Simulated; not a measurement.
# Cd chain started as a dimerised line: period, moment and channels by functional, part 2 of 4

How many channels does the Cd chain started as a dimerised line carry, and how sure is the answer?

DFT PBE, plane waves, PAW; relaxation of a chain's period (the session's first sound run).

So far. Step 2 (Relaxing the period, level PBE, cutoff 420 eV): The cell's length comes to 6.515 Å with no moment. The two atoms stand evenly on a line, so the true period is half of it. That is +19 % against the start, more than a small adjustment.

## Step 3: Bands of the perfect wire, level PBE, cutoff 420 eV

This step: DFT PBE, plane waves, PAW; channels and complex bands of a perfect chain.

At the relaxed period the Bloch states of the perfect chain are found at each energy: those that move forward count the open channels, and those that decay describe how a disturbance dies away inside the wire itself. An energy step of 0.035 eV is under the 0.039 eV that the program asks for its thermal average at 300 K.

Contents of input.yaml:

```yaml
crystal:
  lattice:
    - [7.5, 0.0, 0.0]
    - [0.0, 7.5, 0.0]
    - [0.0, 0.0, 6.5154171343]
  atoms:
    - { symbol: Cd, position: [0.5, 0.5, 0.97498068] }
    - { symbol: Cd, position: [0.5, 0.5, 0.47501932] }
kpoints:
  mp_grid: { grid: [1, 1, 13] }
  band_path: { path: ["Γ", Z], npoints: 60 }
scf:
  occupations: { method: fermi_dirac, width: 0.05 }
hamiltonian:
  xc: pbe
output:
  transmission:
    e_range: [-2, 2]
    de: 0.035
    kmesh: [1, 1]
    reduced_basis: true
    leads: [[0, 0]]
  dos: { projected: true, e_range: [-6, 4] }
  write_potential: true
  write_density: true
  volumetric_format: npy
  elf: true
```

The run is started by

```console
$ dft run input.yaml --threads 4 --pin off --max-ram 8192MiB --backend cpu --events-out ev --progress --plain --runs-dir out
```

Numbers of over 12 decimals in the logs are rounded to 6 here.

The log of the run:

```text
[...]
Crystal: 2 atoms, lattice volume = 366.492 Å³
Basis set: ecut = 420 eV, 7133 PW (Γ)
Bands: 24, of which v1, the nominal top of the filled ones, is band 20 counted from 1 (19 counted from 0)
Symmetry: 16 space group operations
[...]
k-points: 7 of 13
[...]
SCF iter   1: F=—  HF=-16507.660450 eV  |F-HF|=—  |Δ(HF+E_count)|=         —  Δρ=4.38e-4  dr2=9.71e-4  ethr=1.77e-3  ⟨swp⟩=6.4  Hψ=699  notcnv=0
[...]
SCF iter   6: F=-16507.662806 eV  HF=-16507.662806 eV  |F-HF|=4.58e-9  |Δ(HF+E_count)|=   2.10e-7  Δρ=1.97e-6  dr2=1.72e-8  ethr=2.50e-10  ⟨swp⟩=2.7  Hψ=526  notcnv=0
SCF 1 converged in 6 iterations: F = -16507.662806 eV  dr2 = 1.72e-8
[...]
NSCF: frozen V_eff on 61 k-points
transmission: 9 of 54 steps passed
transmission: 18 of 54 steps passed
[...]
transmission: 54 of 54 steps passed
WARN: The output density's exchange-correlation potential varies sharply where the density is thin. Do not read a vacuum level from v_tot or v_xc, or from such a field of the output density. On a cell that repeats whose density bears no net charge and no dipole along the vacuum's axis use v_es (v_loc + v_h of the components); under efield.dipole_correction with no amplitude use v_es + v_field, which holds any externa [...]
Second SCF, for the conductance: iteration 1, dr2 2.362e-7 eV
Second SCF, for the conductance: iteration 2, dr2 6.948e-8 eV
Second SCF, for the conductance: iteration 3, dr2 5.114e-9 eV
transmission: 9 of 54 steps passed
transmission: 18 of 54 steps passed
[...]
transmission: 54 of 54 steps passed
SCF converged after 6 iterations
Free energy (F): -16507.662806 eV
[...]
Internal energy: -16507.662798 eV  (E = F + TS)
E sigma→0 (E₀):  -16507.662802 eV
Entropy (-TS):   -0.000008 eV (-0.004 meV/atom)
Fermi energy:    -0.993249 eV
[...]
--- Band table (eV; the first three rows and the last of 7) ---
  k-point 0: bands = [... 16 lower, -9.4775, -9.3308, -4.8478, -1.4890, -0.4977, 0.2126, 0.2126, 1.5742]
  k-point 1: bands = [... 16 lower, -9.4818, -9.3398, -4.8279, -1.7639, -0.1727, 0.2365, 0.2365, 1.5946]
  k-point 2: bands = [... 16 lower, -9.4945, -9.3665, -4.7679, -2.2314, 0.3079, 0.3079, 0.4449, 1.6560]
  k-point 6: bands = [... 16 lower, -9.6053, -9.6053, -4.1039, -3.8238, 1.0429, 1.0429, 1.3275, 1.3275]
--- Transmission ---
  basis      : 497 plane waves across, 9 finite elements along
  points     : 1, standing for a mesh of 1 x 1
  filling    : by a second SCF (3 iterations) under fermi_dirac of width 0.025852 eV on a mesh of 1 x 1 x 43, whose Fermi level is -0.992471 eV
  energies   : 115 from -2.000000 to 1.990000 eV about the Fermi level, 0.035000 eV apart; the leads are filled to 0.000000 eV, and channels, transmission and decay are at -0.005000 eV
  crystal 0  : Cd2, at the sites [0, 0], period 6.5154 Å: whole cells are its period
    offset         : up to 0.0000 Å between an atom of the period and one for which it stands
    filled         : 0.0 meV over the level at which it is neutral
    channels       : 0.000000e0 a spin
    conductance    : 1.2996e6 S/m² at 300 K; may be off by some 0.4 % by where its bands' edges are placed, 0.0 % from the distance to neutral
    slowest decay  : 0.0590 /Å at (0.0000, 0.0000)
```

Elapsed: 33 s, on 4 threads of Arm Neoverse V2, shared host; peak memory 0.65 GiB.

Numbers from this step:

```
channels at the energy nearest the Fermi level, one spin        : 0
conductance of the lead as this run defines it                  : 9.43e-9 G₀
slowest decay in the lead at the energy nearest the Fermi level : 0.059 Å⁻¹
band gap                                                        : 0.9913 eV
```

The open channels of the lead, one spin by energy, zero at the Fermi level:

| energy (eV) | open channels of the lead, one spin |
| --- | --- |
| -2.000 | 1 |
| -1.510 | 1 |
| -0.985 | 1 |
| -0.495 | 0 |
| -0.005 | 0 |
| 0.485 | 0 |
| 1.010 | 1 |
| 1.500 | 3 |

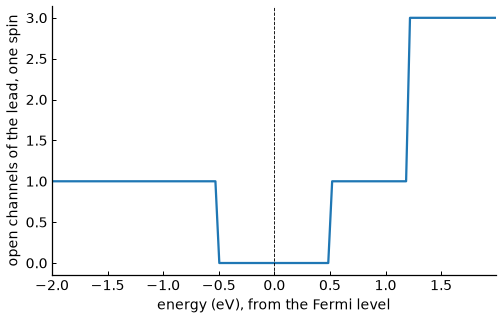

Open channels of the lead, one spin against energy.

The slowest values at each energy, most degenerate partners merged, listed up to 1.5 1/Å. Im kz of the slowest decaying states against energy, zero at the Fermi level:

| energy (eV) | decay 1 (Å⁻¹) | decay 2 (Å⁻¹) | decay 3 (Å⁻¹) | decay 4 (Å⁻¹) |
| --- | --- | --- | --- | --- |
| -2.000 | 0.791 | 1.12 | 1.26 | 1.30 |
| -1.510 | 0.739 | 1.06 | 1.20 | 1.31 |
| -0.985 | 0.674 | 0.987 | 1.14 | 1.27 |
| -0.495 | 0.00486 | 0.602 | 0.915 | 1.08 |
| -0.005 | 0.0590 | 0.514 | 0.838 | 1.01 |
| 0.485 | 0.0113 | 0.401 | 0.753 | 0.947 |
| 1.010 | 0.211 | 0.650 | 0.869 | 1.08 |
| 1.500 | 0.537 | 0.789 | 1.03 | 1.10 |

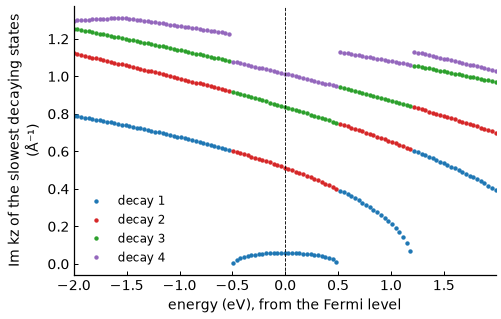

Im kz of the slowest decaying states against energy.

Electronic bands along the path, in eV, zero at the Fermi level:

```
point  band 19  band 20  band 21  band 22  band 23  band 24
    Γ    -3.85    -0.50     0.50     1.21     1.21     2.57
    Z    -2.98    -2.98     2.17     2.17     2.17     2.17
```

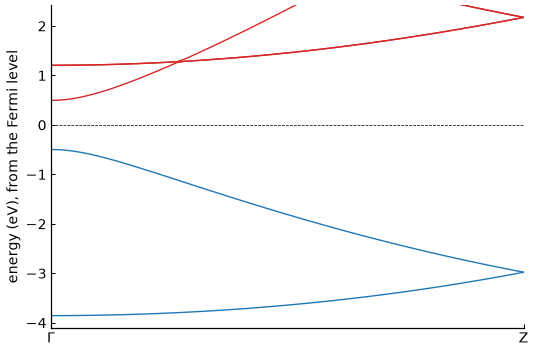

Electronic bands along the path; lines of filled and empty bands in two colours.

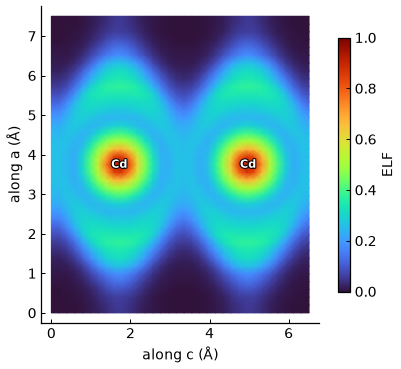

ELF in the ca plane at fractional y = 0.500, with atoms of Cd within 0.2 Å of it. It is the smooth field of the valence electrons, not physical close to the nuclei. The map starts off the cell's origin, so that atoms lie inside it.

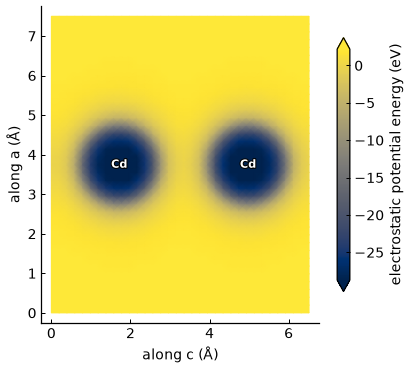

Electrostatic potential energy in the ca plane at fractional y = 0.500, with atoms of Cd within 0.2 Å of it. With pseudopotentials it is smooth inside the atoms' cores, unlike the true potential. The map starts off the cell's origin, so that atoms lie inside it.

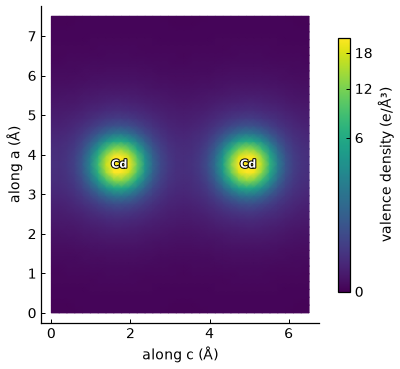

Valence density in the ca plane at fractional y = 0.500, with atoms of Cd within 0.2 Å of it. It is the smooth field of the valence electrons, not physical close to the nuclei. The map starts off the cell's origin, so that atoms lie inside it. The colour scale is stretched toward low values.

By hand: a barrier of this wire, of length L, would pass T ∝ exp(−2κL) at this energy; with κ = 0.059 Å⁻¹ one decade takes ln 10 / (2κ) = 19.5 Å.

At the computed energy nearest the Fermi level there are 0 channels a spin, and the thermal average gives 9.4e-9 G₀; the gap is 0.99 eV.

## Step 4: Relaxing the period

This step: DFT PBEsol, plane waves, PAW; relaxation of a chain's period.

The relaxation is repeated under another functional. PBEsol weakens PBE's gradient terms and usually lands between LDA and PBE.

Contents of input.yaml:

```yaml
crystal:
  lattice:
    - [7.5, 0.0, 0.0]
    - [0.0, 7.5, 0.0]
    - [0.0, 0.0, 5.472]
  atoms:
    - { symbol: Cd, position: [0.5, 0.5, 0.0], spin: 0.5 }
    - { symbol: Cd, position: [0.5, 0.5, 0.45], spin: 0.5 }
magnetization:
  spin_polarized: true
kpoints:
  mp_grid: { grid: [1, 1, 15] }
scf:
  occupations: { method: fermi_dirac, width: 0.05 }
hamiltonian:
  xc: pbesol
relax:
  cell: { fix: [a, b, alpha, beta, gamma] }
  max_steps: 60
```

The log of the run:

```text
[...]
Crystal: 2 atoms, lattice volume = 307.800 Å³
Basis set: ecut = 420 eV, 6059 PW (Γ), exchange–correlation on 108×108×80 points (8 copies of the dense FFT grid, shifted against one another)
Bands: 25, of which v1, the nominal top of the filled ones, is band 20 counted from 1 (19 counted from 0)
Symmetry: 16 space group operations
[...]
0.000000      -0.135256       0.000000
        0.000000       0.000000       0.024803
  P = ⅓ Tr σ = -0.0819 GPa (-0.819 kbar)
--- Relaxed structure (5 steps of the walk, 5 accepted, 1 SCFs on fresh bases) ---
[...]
cell:  # Å, volume = 319.3701 Å³
    - [7.5, 0.0, 0.0]
    - [0.0, 7.5, 0.0]
    - [0.0, 0.0, 5.677691]
  atoms:
    - { symbol: Cd, position: [0.5, 0.5, -0.025036] }
    - { symbol: Cd, position: [0.5, 0.5, 0.475036] }
[key lines of the parts left out:]
SCF converged after 5 iterations
Magnetization: -0.0000 μB (20.0000 up, 20.0000 down)
Free energy (F): -16366.192040 eV
Fermi energy:    -0.025502 eV
```

Wall time 11 s (4 threads); peak memory 0.59 GiB.

Relaxation path:

```
step  energy less that of the first step (eV)  largest force component (eV/Å)  pressure (GPa)  volume (Å³)
   1                                   0.0000                          2.7663            0.70       307.80
   2                                  -0.2352                          1.2926            0.53       302.57
   3                                  -0.3772                          0.1830            0.04       314.50
   4                                  -0.3823                          0.0935           -0.01       316.38
   5                                  -0.3851                          0.0025           -0.08       319.37
  6*                                  -0.3855                          0.0025           -0.08       319.37
```

Relaxation steps marked * repeat the geometry before them on a plane-wave basis chosen anew for their cell, so energy and pressure can jump there.

Forces are held to the 16 operations that the run works with; a distortion that breaks them can't arise in this run.

```
cell as run  before  after  change
      c (Å)   5.472  5.678  +3.8 %
```

The atoms that moved most (Å, along periodic axes as changes of fractional coordinates times the final cell, across vacuum about the mean position):

| atom | dx | dy | dz | length |
| --- | --- | --- | --- | --- |
| Cd1 | 0.000 | 0.000 | -0.142 | 0.142 |
| Cd2 | 0.000 | 0.000 | 0.142 | 0.142 |

The relaxed structure:

```xyz
2
Lattice="7.5000 0.0000 0.0000 0.0000 7.5000 0.0000 0.0000 0.0000 5.6777" Properties=species:S:1:pos:R:3
Cd    3.7500    3.7500   -0.1421
Cd    3.7500    3.7500    2.6971
```

The cell's length comes to 5.678 Å, -12.9 % against the first run, with no moment. The two atoms stand evenly on a line, so the true period is half of it.

## Step 5: The perfect wire, level PBEsol, cutoff 420 eV

This step: DFT PBEsol, plane waves, PAW; channels and complex bands of a perfect chain.

The channels are counted again under PBEsol, at the period that it gave.

Contents of input.yaml:

```yaml
crystal:
  lattice:
    - [7.5, 0.0, 0.0]
    - [0.0, 7.5, 0.0]
    - [0.0, 0.0, 5.6776910184]
  atoms:
    - { symbol: Cd, position: [0.5, 0.5, 0.974964122] }
    - { symbol: Cd, position: [0.5, 0.5, 0.475035878] }
kpoints:
  mp_grid: { grid: [1, 1, 15] }
  band_path: { path: ["Γ", Z], npoints: 60 }
scf:
  occupations: { method: fermi_dirac, width: 0.05 }
hamiltonian:
  xc: pbesol
output:
  transmission:
    e_range: [-2, 2]
    de: 0.035
    kmesh: [1, 1]
    reduced_basis: true
    leads: [[0, 0]]
  dos: { projected: true, e_range: [-6, 4] }
```

The log of the run:

```text
[...]
Crystal: 2 atoms, lattice volume = 319.370 Å³
Basis set: ecut = 420 eV, 6243 PW (Γ)
Bands: 24, of which v1, the nominal top of the filled ones, is band 20 counted from 1 (19 counted from 0)
Symmetry: 16 space group operations
[...]
k-points: 8 of 15
[...]
k-point 7: bands = [... 16 lower, -9.3068, -9.3068, -4.0837, -3.7626, 1.3980, 1.3980, 1.7472, 1.7472]
--- Transmission ---
  basis      : 497 plane waves across, 7 finite elements along
  points     : 1, standing for a mesh of 1 x 1
[...]
crystal 0  : Cd2, at the sites [0, 0], period 5.6777 Å: whole cells are its period
[...]
filled         : 0.1 meV over the level at which it is neutral
    channels       : 0.000000e0 a spin
[...]
slowest decay  : 0.0196 /Å at (0.0000, 0.0000)
[key lines of the parts left out:]
SCF converged after 7 iterations
Free energy (F): -16366.192097 eV
Fermi energy:    -0.025502 eV
```

It took 26 s on 4 threads; peak memory 0.67 GiB.

At the computed energy nearest the Fermi level there are 0 channels a spin, and the thermal average gives 0.00756 G₀; the gap is 0.33 eV.

## Step 6: Relaxing the period, cutoff 500 eV

This step: DFT r2SCAN, plane waves, PAW; relaxation of a chain's period.

The relaxation is repeated under another functional. r2SCAN also reads the kinetic-energy density; it often gives larger moments and wider gaps than PBE, at a higher cost. Against the first PBE run of this kind, the cutoff is 500 eV against 420.

Contents of input.yaml:

```yaml
crystal:
  lattice:
    - [7.5, 0.0, 0.0]
    - [0.0, 7.5, 0.0]
    - [0.0, 0.0, 5.472]
  atoms:
    - { symbol: Cd, position: [0.5, 0.5, 0.0], spin: 0.5 }
    - { symbol: Cd, position: [0.5, 0.5, 0.45], spin: 0.5 }
magnetization:
  spin_polarized: true
kpoints:
  mp_grid: { grid: [1, 1, 15] }
scf:
  occupations: { method: fermi_dirac, width: 0.05 }
hamiltonian:
  xc: r2scan
relax:
  cell: { fix: [a, b, alpha, beta, gamma] }
  max_steps: 60
```

The log of the run:

```text
[...]
Crystal: 2 atoms, lattice volume = 307.800 Å³
Basis set: ecut = 500 eV, 7819 PW (Γ), exchange–correlation on 240×240×160 points (64 copies of the dense FFT grid, shifted against one another)
Bands: 25, of which v1, the nominal top of the filled ones, is band 20 counted from 1 (19 counted from 0)
Symmetry: 16 space group operations
[...]
0.000000      -0.145036       0.000000
        0.000000       0.000000       0.023829
  P = ⅓ Tr σ = -0.0887 GPa (-0.887 kbar)
--- Relaxed structure (5 steps of the walk, 5 accepted, 1 SCFs on fresh bases) ---
[...]
cell:  # Å, volume = 320.9045 Å³
    - [7.5, 0.0, 0.0]
    - [0.0, 7.5, 0.0]
    - [0.0, 0.0, 5.704968]
  atoms:
    - { symbol: Cd, position: [0.5, 0.5, -0.025026] }
    - { symbol: Cd, position: [0.5, 0.5, 0.475026] }
[key lines of the parts left out:]
SCF converged after 7 iterations
Magnetization: -0.0000 μB (20.0000 up, 20.0000 down)
Free energy (F): -16534.577513 eV
Fermi energy:    0.019432 eV
```

Elapsed: 39 s, on 4 threads; peak memory 1.2 GiB; 2.5 min of CPU time.

Relaxation path:

```csv
step,energy less that of the first step (eV),largest force component (eV/Å),pressure (GPa),volume (Å³)
1,0.0000,2.9179,0.81,307.80
2,-0.2752,1.2340,0.54,304.95
3,-0.4123,0.1291,0.05,315.80
4,-0.4174,0.0731,-0.02,318.03
5,-0.4198,0.0018,-0.09,320.90
6*,-0.4212,0.0018,-0.09,320.90
```

Relaxation steps marked * repeat the geometry before them on a plane-wave basis chosen anew for their cell, so energy and pressure can jump there.

The run keeps the 16 symmetry operations that it works with, so distortions that break them were not tested.

| cell as run | before | after | change |
| --- | --- | --- | --- |
| c (Å) | 5.472 | 5.705 | +4.3 % |

The atoms that moved most (Å, along periodic axes as changes of fractional coordinates times the final cell, across vacuum about the mean position):

```
atom     dx     dy      dz  length
 Cd1  0.000  0.000  -0.143   0.143
 Cd2  0.000  0.000   0.143   0.143
```

Final coordinates:

```cif
data_structure
_symmetry_space_group_name_H-M 'P 1'
_symmetry_Int_Tables_number 1
_cell_length_a 7.5000
_cell_length_b 7.5000
_cell_length_c 5.7050
_cell_angle_alpha 90.000
_cell_angle_beta 90.000
_cell_angle_gamma 90.000
_cell_volume 320.90
loop_
_atom_site_label
_atom_site_type_symbol
_atom_site_fract_x
_atom_site_fract_y
_atom_site_fract_z
_atom_site_occupancy
Cd1 Cd 0.50000 0.50000 0.97497 1
Cd2 Cd 0.50000 0.50000 0.47503 1
```

The cell's length comes to 5.705 Å, -12.4 % against the first run, with no moment. The two atoms stand evenly on a line, so the true period is half of it.

## Step 7: Bands of the perfect wire, level r2SCAN, cutoff 500 eV

This step: DFT r2SCAN, plane waves, PAW; channels and complex bands of a perfect chain.

The channels are counted again under r2SCAN, at the period that it gave. Its window is narrower, to save time.

Contents of input.yaml:

```yaml
crystal:
  lattice:
    - [7.5, 0.0, 0.0]
    - [0.0, 7.5, 0.0]
    - [0.0, 0.0, 5.7049684053]
  atoms:
    - { symbol: Cd, position: [0.5, 0.5, 0.974974124] }
    - { symbol: Cd, position: [0.5, 0.5, 0.475025876] }
kpoints:
  mp_grid: { grid: [1, 1, 15] }
  band_path: { path: ["Γ", Z], npoints: 60 }
scf:
  occupations: { method: fermi_dirac, width: 0.05 }
hamiltonian:
  xc: r2scan
output:
  transmission:
    e_range: [-0.7, 0.7]
    de: 0.035
    kmesh: [1, 1]
    reduced_basis: true
    leads: [[0, 0]]
  dos: { projected: true, e_range: [-6, 4] }
```

The log of the run:

```text
[...]
Crystal: 2 atoms, lattice volume = 320.904 Å³
Basis set: ecut = 500 eV, 8157 PW (Γ), exchange–correlation on 240×240×180 points (64 copies of the dense FFT grid, shifted against one another)
Bands: 24, of which v1, the nominal top of the filled ones, is band 20 counted from 1 (19 counted from 0)
Symmetry: 16 space group operations
[...]
k-points: 8 of 15
[...]
k-point 7: bands = [... 16 lower, -9.7258, -9.7258, -4.1510, -3.8162, 1.5734, 1.5734, 1.9396, 1.9396]
--- Transmission ---
  basis      : 593 plane waves across, 8 finite elements along
  points     : 1, standing for a mesh of 1 x 1
[...]
crystal 0  : Cd2, at the sites [0, 0], period 5.7050 Å: whole cells are its period
[...]
filled         : 0.0 meV over the level at which it is neutral
    channels       : 0.000000e0 a spin
[...]
slowest decay  : 0.0312 /Å at (0.0000, 0.0000)
[key lines of the parts left out:]
SCF converged after 6 iterations
Free energy (F): -16534.577513 eV
Fermi energy:    0.019514 eV
```

Run time: 53 s. Hardware: 4 threads; peak memory 1.3 GiB.

At the computed energy nearest the Fermi level there are 0 channels a spin, and the thermal average gives 3.6e-4 G₀; the gap is 0.48 eV.

(Continued in part 3 of 4.)

[Logs are printed without paths, hosts, clocks, repeated set-up lines and the standing remarks that a program may print on its own settings, such as how far it seeks lower states.]

[Hosts, paths, dates, database ids (printed as entryN), source tags and the programs' standing remarks are cut or masked in the printed files.]
